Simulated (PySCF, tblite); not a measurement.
# SiCl4: metal-cation adducts, NMR shifts

Aim: compute the metal-cation adducts, NMR shifts of SiCl4 (`Cl[Si](Cl)(Cl)Cl`).

Programs: tblite 0.8.0 and PySCF 2.14.0, with routines of our own; each step states its level. All values are computed. Atoms count from 0.

## 1. The system as given

5 atoms, charge 0, multiplicity 1; geometry from: start built from the parent or by distance geometry.

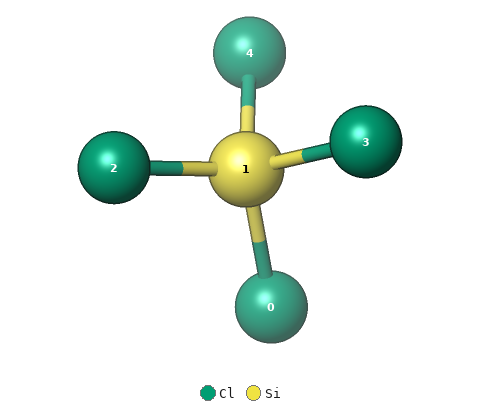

The starting geometry (chlorine teal, silicon yellow).

## 2. Relaxing the molecule with GFN2-xTB

The job: settings as JSON, then the geometry in Å.

```
{"job": {"kind": "relax", "xc": "GFN2-xTB", "basis": "xTB"}, "charge": 0, "multiplicity": 1}
Cl    -1.211600    -1.265300    -1.137100
Si    -0.018100     0.025000    -0.048400
Cl    -0.815400     1.924300     0.068500
Cl     0.136300    -0.727500     1.905600
Cl     1.926100     0.049100    -0.822800
```

Launch:

```
> OMP_NUM_THREADS=1 python redox_run.py task.json out
```

The driver reads the jobs from task.json and runs them one after another.

Output:

```text
step      E/eV     max force
  0    -546.50639    1.107
  1    -546.56180    0.910
  2    -546.64872    0.568
  3    -546.65785    0.150
  4    -546.65884    0.118
  5    -546.66050    0.108
  6    -546.66160    0.129
  7    -546.66294    0.133
  8    -546.66358    0.080
  9    -546.66376    0.022
 10    -546.66378    0.007
```

Step by step:

| step | energy from step 0 (eV) | largest force (eV/Å) |
| --- | --- | --- |
| 0 | 0.0000 | 1.1069 |
| 1 | -0.0554 | 0.9100 |
| 2 | -0.1423 | 0.5677 |
| 3 | -0.1515 | 0.1503 |
| 4 | -0.1525 | 0.1175 |
| 5 | -0.1541 | 0.1081 |
| 6 | -0.1552 | 0.1289 |
| 7 | -0.1566 | 0.1334 |
| 8 | -0.1572 | 0.0798 |
| 9 | -0.1574 | 0.0222 |
| 10 | -0.1574 | 0.0070 |

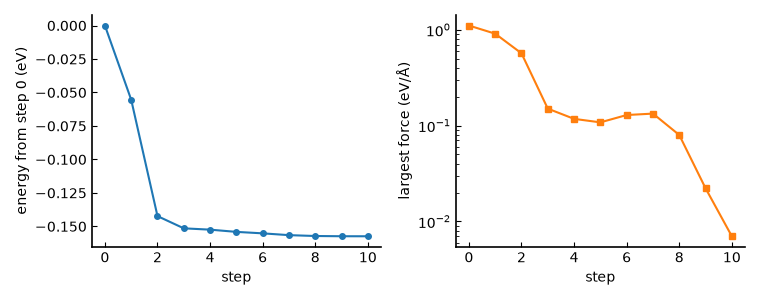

Energy and largest force along the relaxation.

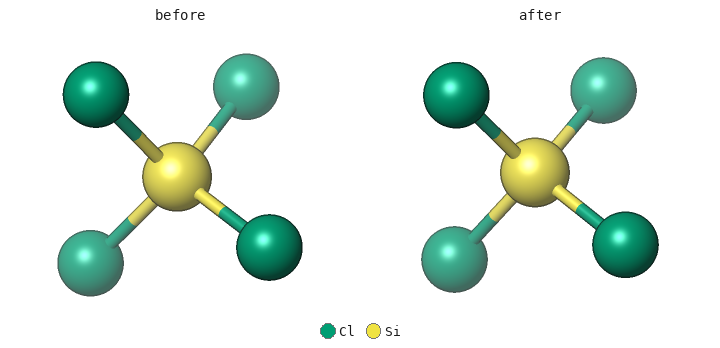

The geometry before (left) and after (right).

Distances of close pairs at the start and the end, largest changes first:

| bond | before (Å) | after (Å) | change (Å) |
| --- | --- | --- | --- |
| Si1–Cl3 | 2.100 | 2.015 | -0.085 |
| Si1–Cl4 | 2.093 | 2.014 | -0.078 |
| Cl0–Si1 | 2.068 | 2.014 | -0.053 |
| Si1–Cl2 | 2.063 | 2.014 | -0.049 |

The end geometry stands in the next job.

## 3. Vibrational analysis with GFN2-xTB

The job: settings as JSON, then the geometry in Å.

```
{"job": {"kind": "ir", "xc": "GFN2-xTB", "basis": "xTB"}, "charge": 0, "multiplicity": 1}
Cl    -1.172307    -1.201349    -1.115245
Si     0.003518     0.001123    -0.006618
Cl    -0.784338     1.854514     0.035029
Cl     0.125051    -0.714993     1.872398
Cl     1.845320     0.066411    -0.819935
```

Output:

```text
mode    cm-1     km/mol
  1     111.6      0.00
  2     112.5      0.00
  3     173.6     21.90
  4     174.1     21.83
  5     174.2     21.89
  6     381.3      0.00
  7     512.9     56.31
  8     513.9     56.37
  9     514.4     56.38
ZPE 15.961  H(298)-E 36.910  G(298)-E -65.120 kJ/mol  S 342.21 J/(mol K)
```

The strongest bands and the atoms that carry them (share of the mass-weighted mode):

| cm⁻¹ | km/mol | atoms |
| --- | --- | --- |
| 174 | 21.9 | Cl3 21 %, Cl2 20 %, Cl4 20 %, Si1 20 % |
| 174 | 21.8 | Cl4 21 %, Cl0 20 %, Cl2 20 %, Si1 20 % |
| 174 | 21.9 | Cl0 21 %, Cl3 20 %, Cl2 20 %, Cl4 20 % |
| 513 | 56.3 | Si1 64 %, Cl4 11 %, Cl3 10 % |
| 514 | 56.4 | Si1 64 %, Cl3 11 %, Cl0 11 % |
| 514 | 56.4 | Si1 64 %, Cl2 12 % |

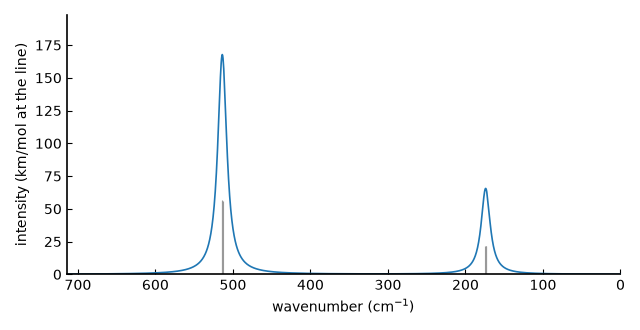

The infrared spectrum from these modes, unscaled. Lines are broadened to a width of 14 cm⁻¹ (Lorentzian).

## 4. Relaxing the molecule at PBE0-D3(BJ)/def2-SVP

The job: settings as JSON, then the geometry in Å.

```
{"job": {"xc": "PBE0", "basis": "def2-SVP", "d3": "d3bj", "grid": 1, "kind": "geom"}, "charge": 0, "multiplicity": 1}
Cl    -1.172307    -1.201349    -1.115245
Si     0.003518     0.001123    -0.006618
Cl    -0.784338     1.854514     0.035029
Cl     0.125051    -0.714993     1.872398
Cl     1.845320     0.066411    -0.819935
```

Output:

```text
step   0  E = -2129.11244455  max force = 0.008698
step   1  E = -2129.11313310  max force = 0.002739
step   2  E = -2129.11317969  max force = 0.000466
step   3  E = -2129.11317576  max force = 0.000069
step   4  E = -2129.11317635  max force = 0.000014
optimisation converged
```

Run time: 16 s. Hardware: 1 thread of Arm Neoverse V1, shared host.

Relaxation path:

| step | energy from step 0 (eV) | largest force component (eV/Å) |
| --- | --- | --- |
| 0 | 0.0000 | 0.4473 |
| 1 | -0.0187 | 0.1408 |
| 2 | -0.0200 | 0.0240 |
| 3 | -0.0199 | 0.0035 |
| 4 | -0.0199 | 0.0007 |

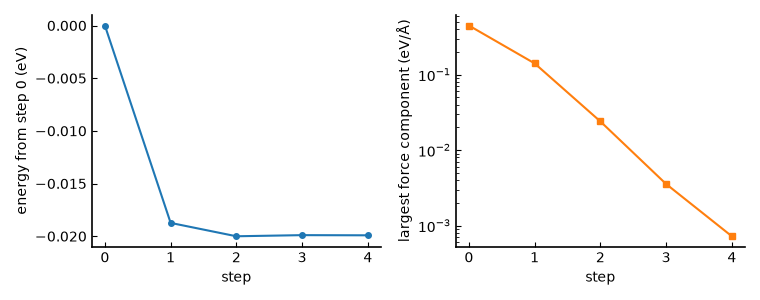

Energy and largest force along the relaxation.

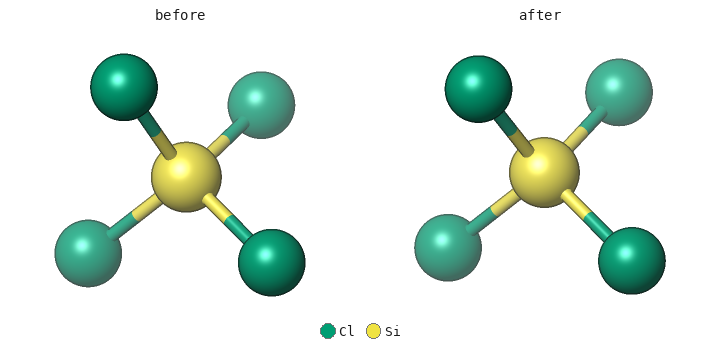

The geometry before (left) and after (right).

Distances of close pairs at the start and the end, largest changes first:

| bond | before (Å) | after (Å) | change (Å) |
| --- | --- | --- | --- |
| Si1–Cl2 | 2.014 | 2.033 | +0.019 |
| Si1–Cl4 | 2.014 | 2.033 | +0.019 |
| Si1–Cl3 | 2.015 | 2.033 | +0.019 |
| Cl0–Si1 | 2.014 | 2.033 | +0.019 |

The next job starts from the end point, and lists it.

| at the end point | value |
| --- | --- |
| point group (found at 0.08 Å tolerance) | Td |
| rotational constants (GHz, main isotopes) | 1.311, 1.311, 1.311 |
| dipole moment (D) | 0.00 |

## 5. Single point (SiCl4): wB97X-D3(BJ)/def2-TZVP

Geometry: PBE0-D3(BJ)/def2-SVP.

The job: settings as JSON, then the geometry in Å.

```
{"job": {"kind": "sp", "xc": "wB97X", "basis": "def2-TZVP", "d3": "d3bj", "grid": 2}, "charge": 0, "multiplicity": 1}
Cl    -1.169699    -1.172372    -1.180808
Si     0.003982     0.001285    -0.006674
Cl    -0.715782     1.903004    -0.014318
Cl    -0.003891    -0.718304     1.895162
Cl     1.905857    -0.006789    -0.726117
```

Output:

```text
coarse grid: 8120 points
cycle   1  E = -2130.5424377272  dE =  6.658e-01  |g| = 5.673e-01  |ddm| = 2.093e+00
cycle   2  E = -2130.5550664824  dE = -1.263e-02  |g| = 5.817e-01  |ddm| = 8.898e-01
cycle   3  E = -2130.6333644015  dE = -7.830e-02  |g| = 2.340e-02  |ddm| = 4.042e-01
cycle   4  E = -2130.6335600306  dE = -1.956e-04  |g| = 6.547e-03  |ddm| = 4.025e-02
cycle   5  E = -2130.6335814221  dE = -2.139e-05  |g| = 2.475e-03  |ddm| = 1.501e-02
cycle   6  E = -2130.6335831124  dE = -1.690e-06  |g| = 3.465e-04  |ddm| = 2.627e-03
final grid: 58912 points
cycle   7  E = -2130.6209654529  dE = -3.657e-05  |g| = 8.671e-03  |ddm| = 1.851e-02
cycle   8  E = -2130.6209687394  dE = -3.287e-06  |g| = 4.229e-03  |ddm| = 5.670e-03
cycle   9  E = -2130.6209704185  dE = -1.679e-06  |g| = 6.752e-04  |ddm| = 2.750e-03
cycle  10  E = -2130.6209705245  dE = -1.060e-07  |g| = 7.662e-05  |ddm| = 4.610e-04
cycle  11  E = -2130.6209705263  dE = -1.808e-09  |g| = 1.679e-05  |ddm| = 9.442e-05
converged SCF energy = -2130.6209705263
```

It took 9 s on 1 thread of Arm Neoverse V1, shared host; peak memory 0.7 GiB.

## 6. Relaxing the molecule with GFN2-xTB

This step treats LiSiCl₄+, `Cl[Si](Cl)(Cl)Cl.[Li+]`.

The job: settings as JSON, then the geometry in Å.

```
{"job": {"kind": "relax", "xc": "GFN2-xTB", "basis": "xTB"}, "charge": 1, "multiplicity": 1}
Cl    -1.153500    -1.178500    -1.186100
Si    -0.006700     0.009900    -0.029700
Cl    -0.698300     1.895400    -0.011100
Cl    -0.006400    -0.703700     1.874600
Cl     1.902600    -0.010600    -0.714800
Li    -2.426300    -2.428700    -2.834800
```

Output:

```text
step      E/eV     max force
  0    -543.53334    1.934
  1    -543.61371    1.267
  2    -543.71206    0.638
  3    -543.74323    0.591
  4    -543.77754    0.440
  5    -543.79464    0.418
  6    -543.80432    0.465
  7    -543.82554    0.408
  8    -543.83830    0.454
  9    -543.85165    0.416
 10    -543.86314    0.245
 11    -543.86708    0.079
 12    -543.86732    0.049
 13    -543.86741    0.031
 14    -543.86751    0.033
 15    -543.86762    0.040
 16    -543.86771    0.030
 17    -543.86775    0.018
 18    -543.86777    0.019
 19    -543.86781    0.032
 20    -543.86788    0.045
 21    -543.86797    0.043
 22    -543.86804    0.023
 23    -543.86808    0.024
 24    -543.86811    0.027
 25    -543.86816    0.047
 26    -543.86828    0.067
 27    -543.86845    0.072
 28    -543.86860    0.045
 29    -543.86867    0.020
 30    -543.86869    0.017
 31    -543.86872    0.024
 32    -543.86877    0.039
 33    -543.86885    0.048
 34    -543.86895    0.038
 35    -543.86900    0.015
 36    -543.86900    0.002
```

The steps of the relaxation: (not every step is listed)

| step | energy from step 0 (eV) | largest force (eV/Å) |
| --- | --- | --- |
| 0 | 0.0000 | 1.9336 |
| 1 | -0.0804 | 1.2665 |
| 2 | -0.1787 | 0.6378 |
| 3 | -0.2099 | 0.5907 |
| 4 | -0.2442 | 0.4404 |
| 5 | -0.2613 | 0.4181 |
| 6 | -0.2710 | 0.4651 |
| 7 | -0.2922 | 0.4075 |
| 8 | -0.3050 | 0.4543 |
| 10 | -0.3298 | 0.2447 |
| 12 | -0.3340 | 0.0490 |
| 14 | -0.3342 | 0.0325 |
| 16 | -0.3344 | 0.0299 |
| 18 | -0.3344 | 0.0188 |
| 20 | -0.3345 | 0.0447 |
| 22 | -0.3347 | 0.0234 |
| 24 | -0.3348 | 0.0266 |
| 26 | -0.3349 | 0.0674 |
| 28 | -0.3353 | 0.0452 |
| 30 | -0.3354 | 0.0166 |
| 31 | -0.3354 | 0.0235 |
| 32 | -0.3354 | 0.0389 |
| 33 | -0.3355 | 0.0481 |
| 34 | -0.3356 | 0.0385 |
| 35 | -0.3357 | 0.0154 |
| 36 | -0.3357 | 0.0017 |

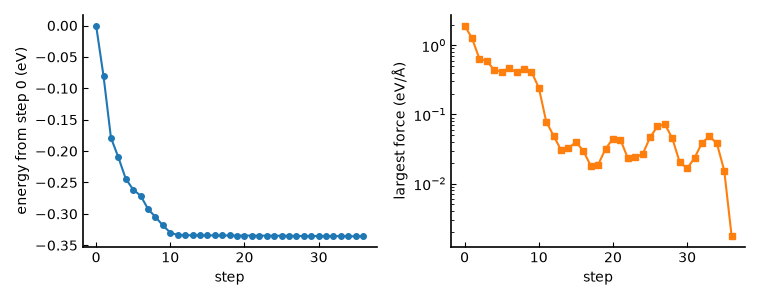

Energy and largest force along the relaxation.

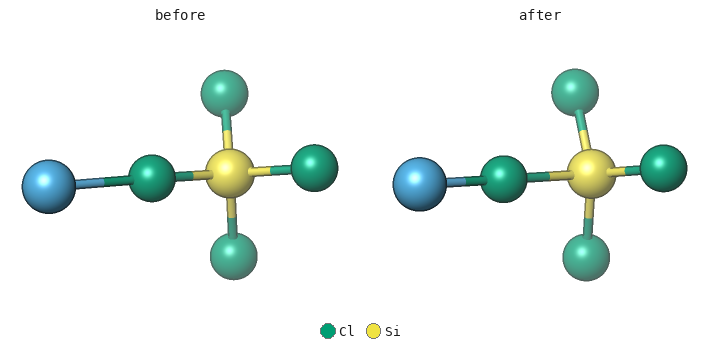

The geometry before (left) and after (right).

Close pairs (by a distance rule), those that changed most:

| bond | before (Å) | after (Å) | change (Å) |
| --- | --- | --- | --- |
| Cl0–Li5 | 2.429 | 2.092 | -0.338 |
| Cl0–Si1 | 2.016 | 2.189 | +0.173 |
| Si1–Cl3 | 2.034 | 1.979 | -0.055 |
| Si1–Cl4 | 2.029 | 1.979 | -0.050 |
| Si1–Cl2 | 2.008 | 1.979 | -0.030 |

The end geometry stands in the next job.

## 7. Infrared spectrum with GFN2-xTB

The job: settings as JSON, then the geometry in Å.

```
{"job": {"kind": "ir", "xc": "GFN2-xTB", "basis": "xTB"}, "charge": 1, "multiplicity": 1}
Cl    -1.136863    -1.141993    -1.289868
Si     0.088471     0.084424     0.046989
Cl    -0.783054     1.855228    -0.093580
Cl    -0.129845    -0.841824     1.781609
Cl     1.880066    -0.057410    -0.780489
Li    -2.307361    -2.314569    -2.566593
```

Output:

```text
mode    cm-1     km/mol
  1      54.4     49.64
  2      54.4     49.71
  3     109.9      0.62
  4     109.9      0.60
  5     164.8     31.83
  6     164.8     31.48
  7     174.3     33.79
  8     267.2     44.15
  9     417.6     55.36
 10     482.7    148.69
 11     596.5     52.39
 12     596.7     52.54
ZPE 19.100  H(298)-E 45.392  G(298)-E -71.583 kJ/mol  S 392.34 J/(mol K)
```

The strongest bands and the atoms that carry them (share of the mass-weighted mode):

| cm⁻¹ | km/mol | atoms |
| --- | --- | --- |
| 54 | 49.7 | Li5 73 %, Cl2 12 % |
| 54 | 49.6 | Li5 73 % |
| 174 | 33.8 | Cl0 32 %, Cl4 15 %, Cl2 15 %, Cl3 15 % |
| 267 | 44.1 | Si1 57 %, Cl0 29 % |
| 418 | 55.4 | Cl2 27 %, Cl4 27 %, Cl3 27 %, Si1 12 % |
| 483 | 148.7 | Li5 75 %, Cl0 19 % |
| 596 | 52.4 | Si1 65 %, Cl2 23 % |
| 597 | 52.5 | Si1 65 %, Cl4 21 %, Cl3 14 % |

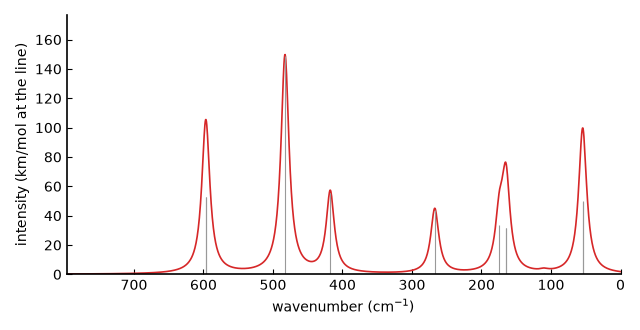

The infrared spectrum from these modes, unscaled. Lines are broadened to a width of 14 cm⁻¹ (Lorentzian).

## 8. Geometry optimisation at PBE0-D3(BJ)/def2-SVP

This step treats LiSiCl4+, `Cl[Si](Cl)(Cl)Cl.[Li+]`.

The job, as its differences from that of step 7:

```diff
@@ -1,2 +1,2 @@
-{"job": {"kind": "ir", "xc": "GFN2-xTB", "basis": "xTB"}, "charge": 1, "multiplicity": 1}
+{"job": {"xc": "PBE0", "basis": "def2-SVP", "d3": "d3bj", "grid": 1, "kind": "geom"}, "charge": 1, "multiplicity": 1}
 Cl    -1.136863    -1.141993    -1.289868
```

Output:

```text
step   0  E = -2136.39389024  max force = 0.012567
step   1  E = -2136.39681872  max force = 0.008843
step   2  E = -2136.39694814  max force = 0.004848
step   3  E = -2136.39736181  max force = 0.002283
step   4  E = -2136.39753145  max force = 0.001069
step   5  E = -2136.39775493  max force = 0.002231
step   6  E = -2136.39781184  max force = 0.001476
step   7  E = -2136.39838686  max force = 0.004190
step   8  E = -2136.39877556  max force = 0.002538
step   9  E = -2136.39955483  max force = 0.007121
step  10  E = -2136.40023274  max force = 0.008542
step  11  E = -2136.40080628  max force = 0.004608
step  12  E = -2136.40164133  max force = 0.002678
step  13  E = -2136.40266027  max force = 0.010303
step  14  E = -2136.40462725  max force = 0.018520
step  15  E = -2136.40762074  max force = 0.013972
step  16  E = -2136.40095718  max force = 0.041032
step  17  E = -2136.41077422  max force = 0.010372
step  18  E = -2136.40818712  max force = 0.018998
step  19  E = -2136.41137197  max force = 0.009521
step  20  E = -2136.41162461  max force = 0.006204
step  21  E = -2136.41222510  max force = 0.001942
step  22  E = -2136.41236807  max force = 0.001511
step  23  E = -2136.41245693  max force = 0.000847
step  24  E = -2136.41251531  max force = 0.000776
step  25  E = -2136.41253068  max force = 0.000803
step  26  E = -2136.41252928  max force = 0.001142
step  27  E = -2136.41253640  max force = 0.001240
step  28  E = -2136.41256828  max force = 0.000887
step  29  E = -2136.41258904  max force = 0.000299
step  30  E = -2136.41257756  max force = 0.000262
step  31  E = -2136.41257368  max force = 0.000329
step  32  E = -2136.41257594  max force = 0.000272
optimisation converged
```

Run time: 2.2 min. Hardware: 1 thread of Arm Neoverse V1, shared host.

The steps of the relaxation: (the energy doesn't fall at every step)

| step | energy from step 0 (eV) | largest force component (eV/Å) |
| --- | --- | --- |
| 0 | 0.0000 | 0.6462 |
| 1 | -0.0797 | 0.4547 |
| 2 | -0.0832 | 0.2493 |
| 3 | -0.0945 | 0.1174 |
| 4 | -0.0991 | 0.0550 |
| 5 | -0.1052 | 0.1147 |
| 6 | -0.1067 | 0.0759 |
| 7 | -0.1224 | 0.2155 |
| 8 | -0.1329 | 0.1305 |
| 9 | -0.1541 | 0.3662 |
| 10 | -0.1726 | 0.4392 |
| 11 | -0.1882 | 0.2370 |
| 12 | -0.2109 | 0.1377 |
| 13 | -0.2386 | 0.5298 |
| 14 | -0.2922 | 0.9523 |
| 15 | -0.3736 | 0.7185 |
| 16 | -0.1923 | 2.1100 |
| 17 | -0.4594 | 0.5333 |
| 18 | -0.3890 | 0.9769 |
| 19 | -0.4757 | 0.4896 |
| 20 | -0.4826 | 0.3190 |
| 21 | -0.4989 | 0.0999 |
| 22 | -0.5028 | 0.0777 |
| 23 | -0.5052 | 0.0436 |
| 24 | -0.5068 | 0.0399 |
| 25 | -0.5072 | 0.0413 |
| 26 | -0.5072 | 0.0587 |
| 27 | -0.5074 | 0.0638 |
| 28 | -0.5083 | 0.0456 |
| 29 | -0.5088 | 0.0154 |
| 30 | -0.5085 | 0.0135 |
| 31 | -0.5084 | 0.0169 |
| 32 | -0.5085 | 0.0140 |

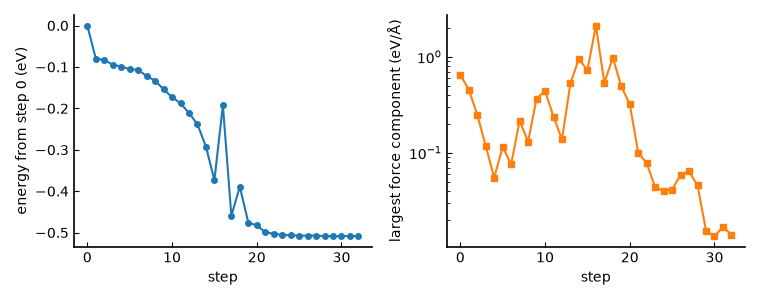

Energy and force, step by step.

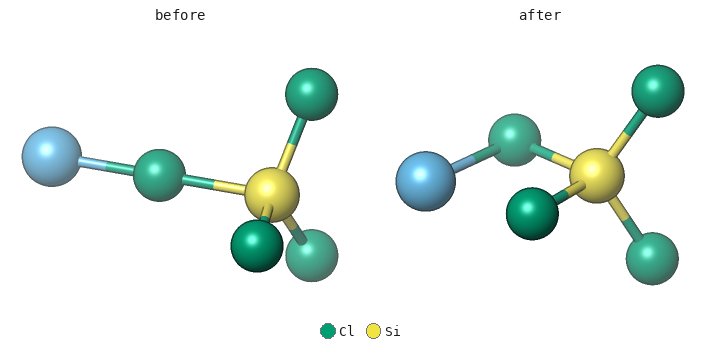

The geometry before (left) and after (right).

Close pairs (by a distance rule), those that changed most:

| bond | before (Å) | after (Å) | change (Å) |
| --- | --- | --- | --- |
| Cl3–Li5 | 5.081 | 2.410 | -2.671 |
| Cl0–Li5 | 2.092 | 2.400 | +0.309 |
| Si1–Cl3 | 1.979 | 2.094 | +0.116 |
| Cl0–Si1 | 2.189 | 2.095 | -0.094 |
| Si1–Cl4 | 1.979 | 1.997 | +0.019 |
| Si1–Cl2 | 1.979 | 1.996 | +0.017 |

The final coordinates are the input of the step that follows.

| at the end point | value |
| --- | --- |
| rotational constants (GHz, main isotopes) | 1.335, 1.134, 1.086 |

## 9. Single point (LiSiCl4+): wB97X-D3(BJ)/def2-TZVP

Geometry: PBE0-D3(BJ)/def2-SVP.

The job: settings as JSON, then the geometry in Å.

```
{"job": {"kind": "sp", "xc": "wB97X", "basis": "def2-TZVP", "d3": "d3bj", "grid": 2}, "charge": 1, "multiplicity": 1}
Cl    -0.847923    -0.520762    -2.178821
Si    -0.013787     0.066197    -0.348984
Cl    -0.638395     1.897405     0.141022
Cl    -0.890522    -1.354678     0.915302
Cl     1.967894    -0.178727    -0.392014
Li    -1.957458    -2.308781    -1.023868
```

Output:

```text
coarse grid: 9200 points
cycle   1  E = -2137.8490598309  dE =  1.034e+00  |g| = 6.057e-01  |ddm| = 2.173e+00
cycle   2  E = -2137.8675470149  dE = -1.849e-02  |g| = 6.268e-01  |ddm| = 9.918e-01
cycle   3  E = -2137.9601354728  dE = -9.259e-02  |g| = 3.160e-02  |ddm| = 4.417e-01
cycle   4  E = -2137.9604532840  dE = -3.178e-04  |g| = 9.817e-03  |ddm| = 4.860e-02
cycle   5  E = -2137.9604883296  dE = -3.505e-05  |g| = 2.604e-03  |ddm| = 1.474e-02
cycle   6  E = -2137.9604912340  dE = -2.904e-06  |g| = 5.764e-04  |ddm| = 3.870e-03
final grid: 69760 points
cycle   7  E = -2137.9522360068  dE = -6.167e-05  |g| = 8.600e-03  |ddm| = 2.165e-02
cycle   8  E = -2137.9522398300  dE = -3.823e-06  |g| = 4.183e-03  |ddm| = 5.533e-03
cycle   9  E = -2137.9522417325  dE = -1.902e-06  |g| = 7.646e-04  |ddm| = 2.848e-03
cycle  10  E = -2137.9522418708  dE = -1.384e-07  |g| = 1.681e-04  |ddm| = 5.911e-04
cycle  11  E = -2137.9522418799  dE = -9.101e-09  |g| = 3.118e-05  |ddm| = 1.712e-04
converged SCF energy = -2137.9522418799
```

Wall time 9.3 s (1 thread of Arm Neoverse V1, shared host); peak memory 0.78 GiB.

[end of part 1 of 3]
